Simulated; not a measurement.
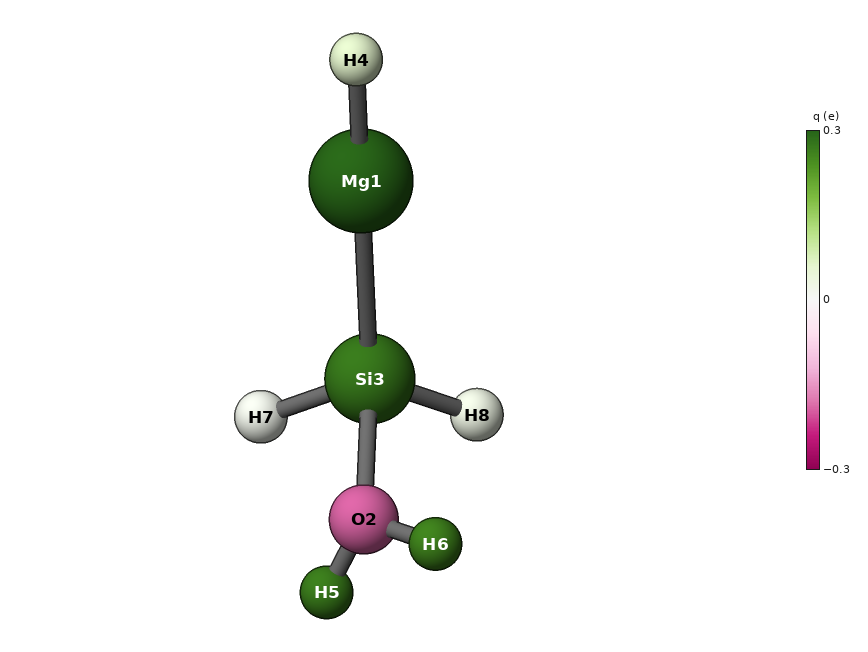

Atoms are coloured by their Mulliken charges. The species has charge +1 and is a spin singlet. The computed structure is the end point of a PBE-D4/def2-SVP optimisation. No frequency run is at hand to confirm it as a minimum. Method: RKS PBE-D4/def2-SVP.

Question: Which atom carries the highest charge (most positive or least negative)?

Answer: Mg1 (0.29 e).

Question: And the lowest?

Answer: O2 (−0.19 e).

List the Mulliken charges.

```csv
atom,value (e)
Mg1,0.29
O2,−0.19
Si3,0.27
H4,0.06
H5,0.27
H6,0.26
H7,0.02
H8,0.03
```

Mulliken values depend strongly on the basis set and can even reverse the polarity of a bond.

Timing: the run behind this (8 atoms in its input) needed 20 s of wall time on 2 threads of Arm Neoverse V2. The host was shared, so the time is rough. The program was a development build.
